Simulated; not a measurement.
# Calculations on C2H4O2Si

## 1. Relaxation

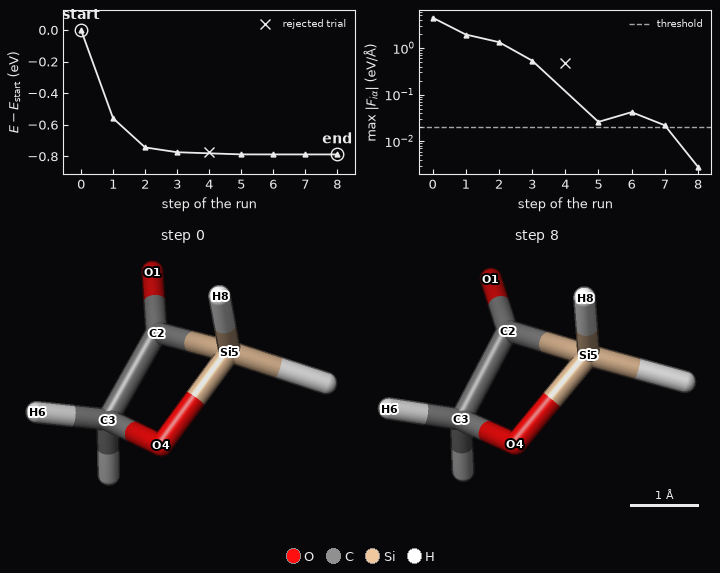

First and last geometry of a relaxation of C$_{2}$H$_{4}$O$_{2}$Si, with the history of the run. Style: stick. Shown from a free direction.

The run was meant to prepare an end point of a later path (hydrogen shift) calculation, from a guessed geometry; whether the relaxed structure still is that end point isn't judged here.

Level of theory: UKS PBE-D4/def2-SVP. (collinear spin; force threshold 0.02 eV/Å; at most 50 steps)

Read the history and describe the run.

It converged. The atom that moves furthest after the best rigid fit is an O atom (0.33 Å). Largest moves by element: O 0.33 Å, H 0.22 Å, Si 0.14 Å, C 0.08 Å. Near-neighbour distances that change, for instance: C–Si 1.769 → 1.985 Å, C–O 1.494 → 1.436 Å, H–Si 1.473 → 1.506 Å, C–O 1.172 → 1.203 Å. Among the angles between lasting bonds that change: O–C–Si 130.2° → 144.5°, O–C–C 140.8° → 130.8°, C–O–Si 91.2° → 99.0°. The energy falls by 0.788 eV in 7 accepted moves (8 points after the start). Largest force component: 4.5 eV/Å at the start, 0.0028 eV/Å at the end. The line search rejected the trial step at point 4 of the run, counted from 0. Cost: 26 s on 2 threads of Intel(R) Xeon(R) Platinum 8259CL CPU @ 2.50GHz (Skylake/Cascade Lake), with other jobs on the host, peak memory 0.18 GiB.

```tsv
step	E − E(0), eV	largest force component, eV/Å	note
0	0.0000	4.4979	
1	-0.5588	1.9521	
2	-0.7431	1.3417	
3	-0.7736	0.5386	
4	-0.7722	0.4705	rejected
5	-0.7873	0.0260	
6	-0.7875	0.0421	
7	-0.7875	0.0220	
8	-0.7875	0.0028
```

## 2. Relaxation

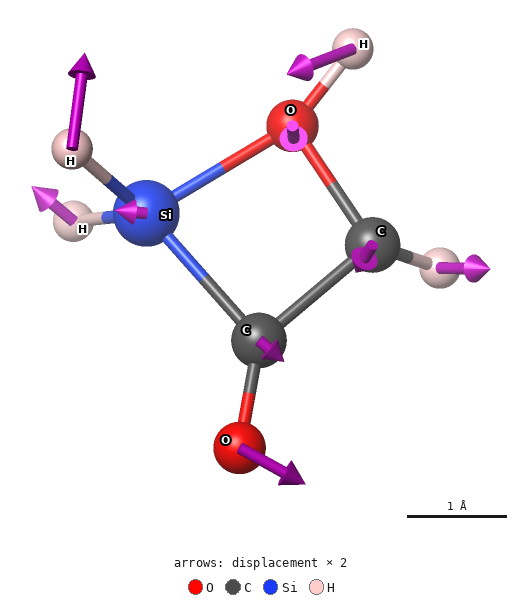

This is a relaxation of C₂H₄O₂Si. The starting structure is drawn; purple arrows show the displacements, 2 times their true length. The two geometries are superimposed by the best rigid fit.

Style: ball-and-stick. Shown at a tilt.

The run was meant to prepare an end point of a later path (hydrogen shift) calculation, from a guessed geometry; whether the relaxed structure still is that end point isn't judged here.

Method: UKS PBE-D4/def2-SVP.

The input:
```yaml
crystal:
  periodic: [false, false, false]
  atoms:
    - { symbol: O, position_ang: [-1.3924, -0.3488, -1.5888] }
    - { symbol: C, position_ang: [-0.5923, -0.0895, -0.7721] }
    - { symbol: C, position_ang: [0.7388, 0.6453, -0.6093] }
    - { symbol: O, position_ang: [1.0163, 0.2815, 0.8131] }
    - { symbol: Si, position_ang: [-0.4781, -0.6011, 0.9174] }
    - { symbol: H, position_ang: [1.97115, 0.48112, 0.98194] }
    - { symbol: H, position_ang: [0.7466, 1.7331, -0.7173] }
    - { symbol: H, position_ang: [-0.144, -2.0064, 1.2067] }
    - { symbol: H, position_ang: [-1.3876, 0.0775, 1.9521] }
magnetization:
  spin_polarized: true
basis:
  gaussian: { orbitals: def2-SVP }
hamiltonian:
  xc: pbe
  dispersion: d4
relax:
  f_tol: 0.02
  max_steps: 50
```

Run as
```bash
dft run input.yaml --threads 2 --pin off --max-ram 3072MiB --backend cpu --events-out ev --progress --plain --runs-dir out
```

Question: What happened in the run?

Answer: The energy falls by 33.4 kcal/mol in 8 accepted moves (10 points after the start). Largest force component: 5 eV/Å at the start, 0.016 eV/Å at the end. The line search rejected the trial steps at points 6, 8 of the run, counted from 0. H8 moves most after the best rigid fit: 0.52 Å. By element the largest moves are H 0.52 Å, O 0.39 Å, C 0.24 Å, Si 0.17 Å. Near-neighbour distances that change, for instance: C2–Si5 1.769 → 2.041 Å, O4–Si5 1.739 → 1.890 Å, C2–C3 1.529 → 1.394 Å, O1–C2 1.172 → 1.220 Å. Bond angles that change, for instance: Si5–O4–H6 157.1° → 112.8°, C2–C3–H7 118.3° → 132.6°, C2–Si5–H8 118.6° → 130.8°. Cost: 31 s on 2 threads of Intel(R) Xeon(R) Platinum 8259CL CPU @ 2.50GHz (Skylake/Cascade Lake) (shared host), peak memory 0.18 GiB.

## 3. Path

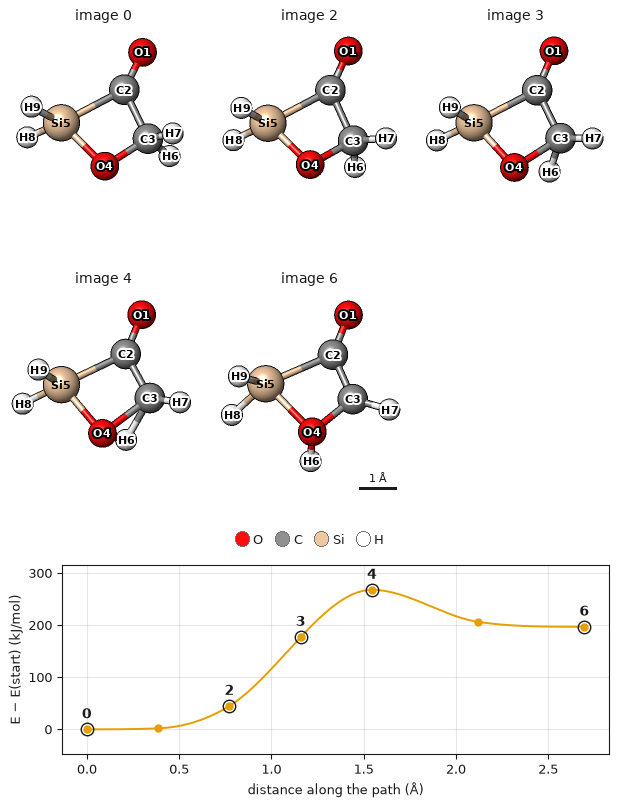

A search for the minimum-energy path of C2H4O2Si by the nudged elastic band. Images are numbered from 0 (start) to 6 (end). A ball-and-stick model, seen at a tilt.

Method: UKS PBE-D4/def2-SVP. Run with 5 movable images; climbing image; force threshold 0.05 eV/Å; iteration limit 60; starting path through a guess of the saddle point.

Question: Read off the barrier and say what moves.

Answer: The energy climbs by 267.8 kJ/mol to image 4 and then falls by 70.8 kJ/mol, so the end point sits at +197.0 kJ/mol. A hydrogen atom shifts from one atom to another. Breaking: C3–H6 (1.12 → 1.39 at the top → 2.05 Å). Forming: O4–H6 (2.13 → 1.12 at the top → 0.98 Å). The band converged in 11 iterations, with a climbing image at the top.

Cost: 3.3 min on 2 threads of Intel(R) Xeon(R) Platinum 8259CL CPU @ 2.50GHz (Skylake/Cascade Lake), on a shared host, peak memory 0.18 GiB.
